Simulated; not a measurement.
## The honeycomb BAs monolayer between two gates

Aim: charge, voltage and capacitance of the honeycomb BAs monolayer in a field-effect set-up.

Program: an electronic-structure code. Level of theory: plane-wave DFT, PBE-D3(BJ), built-in PAW. Results are calculated unless marked as measured.

## 1. The starting structure

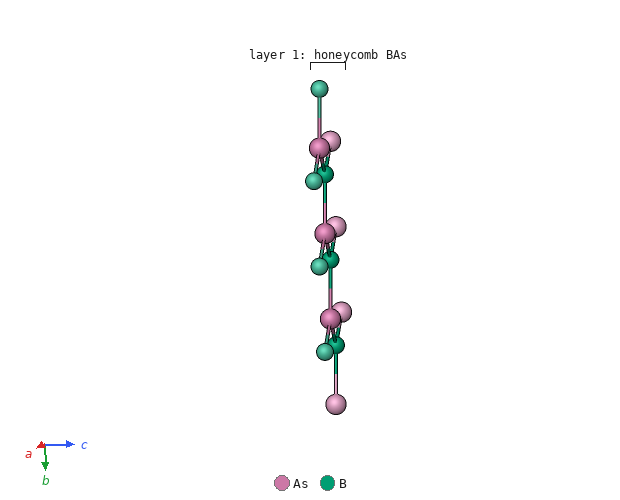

The cell as given, from the side, with the c axis across the page (arsenic pink, boron teal). 1×3×1 cells are drawn. Some periodic images of atoms are drawn too.

The cell holds 2 atoms: 1 As and 1 B. Its edges and angles: a = 3.390 Å, b = 3.390 Å, c = 31.000 Å, α = 90.0°, β = 90.0°, γ = 120.0°. Vacuum lies along c.

As a file:

```cif
data_structure
_symmetry_space_group_name_H-M 'P 1'
_symmetry_Int_Tables_number 1
_cell_length_a 3.3900
_cell_length_b 3.3900
_cell_length_c 31.0000
_cell_angle_alpha 90.000
_cell_angle_beta 90.000
_cell_angle_gamma 120.000
_cell_volume 308.53
loop_
_atom_site_label
_atom_site_type_symbol
_atom_site_fract_x
_atom_site_fract_y
_atom_site_fract_z
_atom_site_occupancy
As1 As 0.66667 0.33333 0.50000 1
B2 B 0.33333 0.66667 0.50000 1
```

## 2. Relaxing the slab

The starting cell is a guess, so the in-plane lattice and the atoms are relaxed first, with the slab cut off from its images along the normal.

input.yaml

```yaml
crystal:
  lattice:
    - [3.39, 0.0, 0.0]
    - [-1.695, 2.9358261188, 0.0]
    - [0.0, 0.0, 31.0]
  atoms:
    - { symbol: As, position: [0.6666666667, 0.3333333333, 0.5] }
    - { symbol: B, position: [0.3333333333, 0.6666666667, 0.5] }
  periodic: [true, true, false]
kpoints:
  mp_grid: { grid: [12, 12, 1] }
hamiltonian:
  xc: pbe
  dispersion: d3bj
scf:
  occupations: { method: fermi_dirac, width: 0.05 }
  convergence: { dr2_threshold: 1.0e-09 }
relax:
  f_tol: 0.004
  max_steps: 90
  cell: {}
output:
  write_potential: true
  write_density: true
  volumetric_format: npy
```

Launch:

```
dft run input.yaml --threads 4 --pin off --max-ram 16384MiB --backend cpu --events-out ev --progress --plain --runs-dir out
```

Numbers of over 12 decimals in the logs are rounded to 6 here.

The log of the run:

```text
Warning: relax.cell: scf.convergence.dr2_threshold = 1e-9 eV is looser than the 2e-10 eV advised for a relaxation that steers and ends on the stress (1e-10 eV for each atom of the cell: 2). What an SCF threshold leaves in a stress goes as its square root, and in the free energy as the threshold itself, and one threshold admits the most on a small cell: [figures from the program's tests cut] Set scf.convergence.dr2_threshold to 2e-10 eV or tighter. The threshold is an SCF's pass mark: one that does not reach it within its budget of iterations ends unconverged, or closes short of it on a stop that the run arms, and scf.convergence.dr2_threshold's page says what that costs each kind of run
Engine: dft, aarch64-unknown-linux-gnu
Pseudopotentials: kind: paw
Pseudopotential: As, paw, valence charge 15, recommended cutoff 420 eV (normal), As.paw
Pseudopotential: B, paw, valence charge 3, recommended cutoff 420 eV (normal), B.paw
Functional definition: PBE
  parameter kappa = 0.804
  parameter beta = 0.066725
  exchange = pbe_x(kappa = kappa, mu = beta*pi^2/3)
  correlation = pbe_c(beta = beta)
Crystal: 2 atoms, lattice volume = 308.526 Å³
Basis set: ecut = 420 eV, 6043 PW (Γ), exchange–correlation on 48×48×432 points (8 copies of the dense FFT grid, shifted against one another)
Bands: 13, of which v1, the nominal top of the filled ones, is band 9 counted from 1 (8 counted from 0)
Symmetry: 12 space group operations
Space group: P-6m2 (ITA 187), of the structure as read, at distance tolerance 6.8e-5 Å
k-points: 19 of 144 (time reversal used)
Non-local potential: As, projectors of the file, l = 0: 2, l = 1: 2, l = 2: 3, l = 3: 1
Non-local potential: B, projectors of the file, l = 0: 2, l = 1: 2, l = 2: 1
PAW form: soft (Blöchl's): semilocal exchange-correlation on the pseudo side does not see the compensation charge
PAW one-centre angular grid: As, 590 points (default); XC on 64 Gauss nodes
PAW one-centre angular grid: B, 110 points (default); XC on 64 Gauss nodes
Initial density: superposition of atomic densities (neutral atoms: chi_scale 0, normalization atom), corrected by the library's trained network
Initial wavefunctions: pseudopotential atomic-orbital guess
Functional: x = pbe(κ = 0.804, μ = 0.219515), c = pbe(β = 0.066725)
SCF iter   1: F=—  HF=-5011.600487 eV  |F-HF|=—  |Δ(HF+E_count)|=         —  Δρ=9.67e-4  dr2=2.86e-3  ethr=1.77e-3  ⟨swp⟩=9.2  Hψ=1932  notcnv=0
preconditioner: auto → none  [insulator: Δε(μ)=0.729 eV  Ē_g=10.904 eV  σ=0.050 eV  W_gap=1.00  n_scr=16 (ndim 8)  ℏωp=6.0 eV  f_vac=0.848  D(μ)=0.00/eV (n_scr^D=0)  ε∞_Penn≈1.3]
SCF iter   2: F=—  HF=-5011.602195 eV  |F-HF|=—  |Δ(HF+E_count)|=   1.71e-3  Δρ=3.57e-4  dr2=3.58e-4  ethr=1.59e-5  ⟨swp⟩=3.5  Hψ=721  notcnv=0
SCF iter   3: F=—  HF=-5011.602756 eV  |F-HF|=—  |Δ(HF+E_count)|=   5.61e-4  Δρ=1.84e-4  dr2=8.48e-5  ethr=1.99e-6  ⟨swp⟩=3.1  Hψ=472  notcnv=0
SCF iter   4: F=—  HF=-5011.602954 eV  |F-HF|=—  |Δ(HF+E_count)|=   1.97e-4  Δρ=1.95e-5  dr2=1.13e-6  ethr=4.71e-7  ⟨swp⟩=3.3  Hψ=526  notcnv=0
SCF iter   5: F=—  HF=-5011.602957 eV  |F-HF|=—  |Δ(HF+E_count)|=   2.92e-6  Δρ=7.59e-6  dr2=8.44e-8  ethr=6.28e-9  ⟨swp⟩=2.9  Hψ=474  notcnv=0
SCF iter   6: F=—  HF=-5011.602957 eV  |F-HF|=—  |Δ(HF+E_count)|=   1.62e-7  Δρ=1.45e-6  dr2=3.44e-9  ethr=4.69e-10  ⟨swp⟩=3.0  Hψ=513  notcnv=0
SCF iter   7: F=-5011.602957 eV  HF=-5011.602957 eV  |F-HF|=7.29e-9  |Δ(HF+E_count)|=   2.79e-8  Δρ=5.01e-7  dr2=5.63e-10  ethr=5.56e-12  ⟨swp⟩=10.9  Hψ=1577  notcnv=0
SCF 1 converged in 7 iterations: F = -5011.602957 eV  dr2 = 5.63e-10
  greatest PAW one-centre occupation: 0.999 electrons in one spin orbital (limit 2), on the As atom at site 0 (counted from 0), in its partial waves of l = 2
relax step   1: F+E_penalty+E_count = -5011.60295690 eV  Δ(F+E_penalty+E_count) = +0.000e0 eV  max|allowed force component| = 4.833e-16 eV/Å  Δτ_max = 0.0000 Å  P = -0.704 N/m  Ω = 308.526 Å³  fix = [c, alpha, beta]  reactions: c -0.000 N/m  (7 SCF iters, accepted)
Crystal: 2 atoms, lattice volume = 307.065 Å³
Initial density: handed on by an earlier stage of this run
Initial wavefunctions: those handed on with the density
iter 1 solved again at ethr=2.97e-6 eV; its pass at ethr=3.10e-3 eV (dr2=5.35e-4 eV) is discarded
SCF iter   1: F=—  HF=-5011.604733 eV  |F-HF|=—  |Δ(HF+E_count)|=         —  Δρ=3.20e-4  dr2=5.40e-4  ethr=2.97e-6  ⟨swp⟩=2.5  Hψ=1658  notcnv=0
preconditioner: auto → none  [insulator: Δε(μ)=0.741 eV  Ē_g=10.985 eV  σ=0.050 eV  W_gap=1.00  n_scr=16 (ndim 8)  ℏωp=6.0 eV  f_vac=0.846  D(μ)=0.00/eV (n_scr^D=0)  ε∞_Penn≈1.3]
SCF iter   2: F=—  HF=-5011.604571 eV  |F-HF|=—  |Δ(HF+E_count)|=   1.62e-4  Δρ=1.21e-4  dr2=5.96e-5  ethr=2.97e-6  ⟨swp⟩=2.4  Hψ=345  notcnv=0
SCF iter   3: F=—  HF=-5011.604560 eV  |F-HF|=—  |Δ(HF+E_count)|=   1.08e-5  Δρ=3.58e-5  dr2=3.86e-6  ethr=3.31e-7  ⟨swp⟩=3.2  Hψ=388  notcnv=0
SCF iter   4: F=—  HF=-5011.604558 eV  |F-HF|=—  |Δ(HF+E_count)|=   1.81e-6  Δρ=1.09e-5  dr2=2.59e-7  ethr=2.15e-8  ⟨swp⟩=3.2  Hψ=453  notcnv=0
SCF iter   5: F=—  HF=-5011.604562 eV  |F-HF|=—  |Δ(HF+E_count)|=   3.51e-6  Δρ=2.31e-6  dr2=9.41e-9  ethr=1.44e-9  ⟨swp⟩=2.7  Hψ=412  notcnv=0
SCF iter   6: F=-5011.604562 eV  HF=-5011.604562 eV  |F-HF|=5.82e-11  |Δ(HF+E_count)|=   8.55e-9  Δρ=1.81e-7  dr2=7.68e-11  ethr=5.56e-12  ⟨swp⟩=10.9  Hψ=1598  notcnv=0
SCF 2 converged in 6 iterations: F = -5011.604562 eV  dr2 = 7.68e-11
relax step   2: F+E_penalty+E_count = -5011.60456167 eV  Δ(F+E_penalty+E_count) = -1.605e-3 eV  max|allowed force component| = 1.852e-16 eV/Å  Δτ_max = 0.0000 Å  P = -0.329 N/m  Ω = 307.065 Å³  energy of the carried Pulay correction = +8.231e-5 eV  fix = [c, alpha, beta]  reactions: c -0.000 N/m  (6 SCF iters, accepted)
Crystal: 2 atoms, lattice volume = 305.794 Å³
Basis set: ecut = 420 eV, 5995 PW (Γ), exchange–correlation on 48×48×432 points (8 copies of the dense FFT grid, shifted against one another)
iter 1 solved again at ethr=2.28e-6 eV; its pass at ethr=3.10e-3 eV (dr2=4.11e-4 eV) is discarded
SCF iter   1: F=—  HF=-5011.605178 eV  |F-HF|=—  |Δ(HF+E_count)|=         —  Δρ=2.82e-4  dr2=4.16e-4  ethr=2.28e-6  ⟨swp⟩=2.5  Hψ=1618  notcnv=0
preconditioner: auto → none  [insulator: Δε(μ)=0.739 eV  Ē_g=11.010 eV  σ=0.050 eV  W_gap=1.00  n_scr=16 (ndim 8)  ℏωp=6.0 eV  f_vac=0.846  D(μ)=0.00/eV (n_scr^D=0)  ε∞_Penn≈1.3]
SCF iter   2: F=—  HF=-5011.605054 eV  |F-HF|=—  |Δ(HF+E_count)|=   1.24e-4  Δρ=1.05e-4  dr2=4.45e-5  ethr=2.28e-6  ⟨swp⟩=2.4  Hψ=346  notcnv=0
SCF iter   3: F=—  HF=-5011.605047 eV  |F-HF|=—  |Δ(HF+E_count)|=   6.94e-6  Δρ=3.12e-5  dr2=2.90e-6  ethr=2.47e-7  ⟨swp⟩=3.1  Hψ=376  notcnv=0
SCF iter   4: F=—  HF=-5011.605047 eV  |F-HF|=—  |Δ(HF+E_count)|=   1.01e-7  Δρ=9.65e-6  dr2=2.03e-7  ethr=1.61e-8  ⟨swp⟩=3.1  Hψ=463  notcnv=0
SCF iter   5: F=—  HF=-5011.605048 eV  |F-HF|=—  |Δ(HF+E_count)|=   7.75e-7  Δρ=1.95e-6  dr2=6.72e-9  ethr=1.13e-9  ⟨swp⟩=2.5  Hψ=370  notcnv=0
SCF iter   6: F=-5011.605048 eV  HF=-5011.605048 eV  |F-HF|=3.64e-12  |Δ(HF+E_count)|=   6.00e-9  Δρ=1.33e-7  dr2=7.66e-11  ethr=5.56e-12  ⟨swp⟩=10.7  Hψ=1612  notcnv=0
SCF 3 converged in 6 iterations: F = -5011.605048 eV  dr2 = 7.66e-11
relax step   3: F+E_penalty+E_count = -5011.60504755 eV  Δ(F+E_penalty+E_count) = -4.859e-4 eV  max|allowed force component| = 5.250e-17 eV/Å  Δτ_max = 0.0000 Å  P = +0.007 N/m  Ω = 305.794 Å³  energy of the carried Pulay correction = +1.542e-4 eV  fix = [c, alpha, beta]  reactions: c +0.000 N/m  (6 SCF iters, accepted)
Initial wavefunctions: pseudopotential atomic-orbital guess (no wavefunctions were taken with the density)
iter 1 solved again at ethr=1.92e-7 eV; its pass at ethr=3.10e-3 eV (dr2=3.46e-5 eV) is discarded
SCF iter   1: F=—  HF=-5011.604884 eV  |F-HF|=—  |Δ(HF+E_count)|=         —  Δρ=5.04e-6  dr2=1.00e-8  ethr=1.92e-7  ⟨swp⟩=5.8  Hψ=2948  notcnv=0
eigensolver tolerance schedule: the retry pair's looser diagonalisation over-reported the residual by 3464.07 of it (diagonalisation noise at 0.27 of the residual, at the tolerance the schedule requests for it); recorded, not acted on — ethr = c·dr2/N_el stays at c = 1.0e-1
preconditioner: auto → none  [insulator: Δε(μ)=0.753 eV  Ē_g=10.999 eV  σ=0.050 eV  W_gap=1.00  n_scr=16 (ndim 8)  ℏωp=6.0 eV  f_vac=0.846  D(μ)=0.00/eV (n_scr^D=0)  ε∞_Penn≈1.3]
SCF iter   2: F=—  HF=-5011.604893 eV  |F-HF|=—  |Δ(HF+E_count)|=   8.32e-6  Δρ=2.68e-6  dr2=4.19e-9  ethr=5.55e-11  ⟨swp⟩=4.2  Hψ=653  notcnv=0
SCF iter   3: F=—  HF=-5011.604893 eV  |F-HF|=—  |Δ(HF+E_count)|=   1.61e-8  Δρ=9.80e-7  dr2=1.40e-9  ethr=2.33e-11  ⟨swp⟩=2.4  Hψ=341  notcnv=0
SCF iter   4: F=-5011.604893 eV  HF=-5011.604893 eV  |F-HF|=1.06e-10  |Δ(HF+E_count)|=   1.48e-9  Δρ=2.09e-7  dr2=2.27e-11  ethr=5.56e-12  ⟨swp⟩=14.8  Hψ=1875  notcnv=0
SCF 4 converged in 4 iterations: F = -5011.604893 eV  dr2 = 2.27e-11
relax step   4: F+E_penalty+E_count = -5011.60489278 eV  Δ(F+E_penalty+E_count) = +1.548e-4 eV  max|allowed force component| = 7.430e-17 eV/Å  Δτ_max = 0.0000 Å  P = +0.005 N/m  Ω = 305.794 Å³  fix = [c, alpha, beta]  reactions: c +0.000 N/m  stress off target by 4.52e-3 N/m on what of the cell is left free  SCF on the basis re-selected at this cell (its energy is not comparable with the rows above)  (4 SCF iters)
basis re-selected at this cell: Δ(F+E_penalty+E_count) = +1.548e-4 eV, ΔP = -0.002 N/m vs the last step (what re-selecting the basis moved, of the pressure what is left beyond the Pulay correction that the steps carried, after the strain that the cell walked since its last selection, with what the two solves' SCF thresholds leave and, on support functions, any second-order correction that the steps lacked; it is no m [...]
WARN: The output density's exchange-correlation potential varies sharply where the density is thin. Do not read a vacuum level from v_tot or v_xc, or from such a field of the output density. On a cell that repeats whose density bears no net charge and no dipole along the vacuum's axis use v_es (v_loc + v_h of the components); under efield.dipole_correction with no amplitude use v_es + v_field, which holds any externa [...]
SCF converged after 4 iterations
Free energy (F): -5011.604893 eV
Harris-Foulkes:  -5011.604893 eV  (|F-HF|=1.06e-10)
Internal energy: -5011.604880 eV  (E = F + TS)
E sigma→0 (E₀):  -5011.604886 eV
Entropy (-TS):   -0.000013 eV (-0.006 meV/atom)
Fermi energy:    -4.519358 eV
--- Per-component energies (eV) ---
  E_band       = -491.704125
  E_kinetic    = 149.573423
  E_local      = -23093.331634  (includes V_loc(G=0)·N_el)
  E_nonlocal   = -657.559304
  E_hartree    = 11498.895351
  E_xc         = -109.806136
  E_vxc        = -115.368649  (∫ρ·V_xc dr)
  E_paw        = -1915.161023  (= ΣΔE_a)
  E_vpaw       = 227.191202  (= ΣTr[D̂ρ^β])
  E_aug_tail   = 0.000004  (compensation charges beyond the density's cutoff)
  E_ewald      = 9116.046738
  E_disp       = -0.262299  (pairwise vdW)
  E_smearing   = -0.000013  (= −TS)
  E_closure    = 0.000000  (closes the sum)
  Σ components = -5011.604893   (vs F -5011.604893, Δ=0.00e0)
--- Forces (eV/Å), atoms counted from 1 ---
  atom   1  As     0.00000000    -0.00000000     0.00000000
  atom   2  B     -0.00000000     0.00000000    -0.00000000
  max |Σ_I F_I| component: 1.47e-16 eV/Å
--- 2D stress c σ (N/m, compression-positive) ---
        0.004521       0.000000       0.000000
        0.000000       0.004521       0.000000
        0.000000       0.000000       0.000000
  P = ½ c Tr σ = 0.0045 N/m
--- Band table (eV; the first three rows and the last of 19) ---
  k-point 0: bands = [... 5 lower, -18.7592, -8.8467, -6.4230, -6.4230, -1.2848, -1.0191, -0.2745, -0.0478]
  k-point 1: bands = [... 5 lower, -18.6626, -8.7373, -7.0573, -6.6346, -1.1612, -0.8849, -0.1561, 0.2309]
  k-point 2: bands = [... 5 lower, -18.3762, -8.4384, -8.4120, -7.1249, -1.2040, -0.7776, 0.1906, 0.7192]
  k-point 18: bands = [... 5 lower, -15.8452, -12.8033, -10.9128, -4.8958, -4.1429, 1.5222, 1.7580, 3.6083]
  the weakly bound empty levels are not read free of the cell's end (no_gap_told)
--- Relaxed structure (3 steps of the walk, 3 accepted, 1 SCFs on fresh bases) ---
  F+E_penalty+E_count = -5011.60489278 eV   max|allowed force component| = 7.430e-17 eV/Å   (the final SCF, on the basis selected at the relaxed cell)
  cell:  # Å, volume = 305.7937 Å³
    - [3.374956, 0.0, 0.0]
    - [-1.687478, 2.922798, 0.0]
    - [0.0, 0.0, 31.0]
  atoms:
    - { symbol: As, position: [0.666667, 0.333333, 0.500000] }
    - { symbol: B, position: [0.333333, 0.666667, 0.500000] }
```

It took 7.2 s on 4 threads of Arm Neoverse V1, shared host; peak memory 0.54 GiB.

The steps of the relaxation:

| step | energy less that of the first step (eV) | largest force component (eV/Å) | volume (Å³) |
| --- | --- | --- | --- |
| 1 | 0.0000 | 0.0000 | 308.53 |
| 2 | -0.0016 | 0.0000 | 307.06 |
| 3 | -0.0021 | 0.0000 | 305.79 |
| 4* | -0.0019 | 0.0000 | 305.79 |

Relaxation steps marked * repeat the geometry before them on a plane-wave basis chosen anew for their cell, so energy and pressure can jump there.

Forces are held to the 12 operations that the run works with; a distortion that breaks them can't arise in this run.

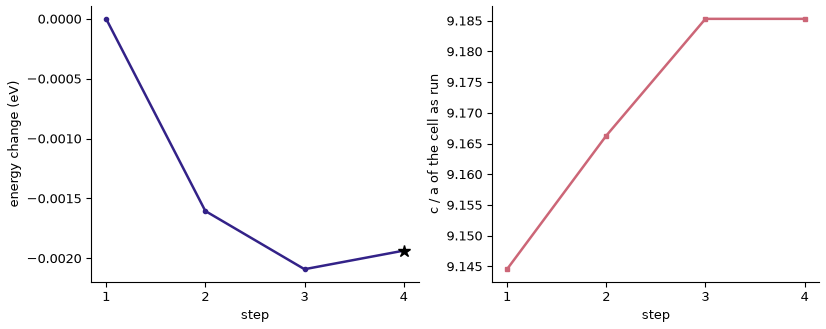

Energy and cell shape along the relaxation. Stars mark steps on a basis chosen anew.

```csv
cell as run,before,after,change
a (Å),3.390,3.375,-0.4 %
b (Å),3.390,3.375,-0.4 %
```

Final coordinates:

```cif
data_structure
_symmetry_space_group_name_H-M 'P 1'
_symmetry_Int_Tables_number 1
_cell_length_a 3.3750
_cell_length_b 3.3750
_cell_length_c 31.0000
_cell_angle_alpha 90.000
_cell_angle_beta 90.000
_cell_angle_gamma 120.000
_cell_volume 305.79
loop_
_atom_site_label
_atom_site_type_symbol
_atom_site_fract_x
_atom_site_fract_y
_atom_site_fract_z
_atom_site_occupancy
As1 As 0.66667 0.33333 0.50000 1
B2 B 0.33333 0.66667 0.50000 1
```

The lattice constant a goes from 3.390 to 3.375 Å.

(Continued in part 2 of 4.)

[Logs are printed without paths, hosts, clocks, repeated set-up lines and the standing remarks that a program may print on its own settings, such as how far it seeks lower states.]

[Hosts, paths, dates, database ids (printed as entryN), source tags and the programs' standing remarks are cut or masked in the printed files.]

[Maps of the electrostatic potential energy from the program leave out the sawtooth potential of an applied field or a dipole correction, so their vacuum need not be flat; planar profiles and work functions include it.]
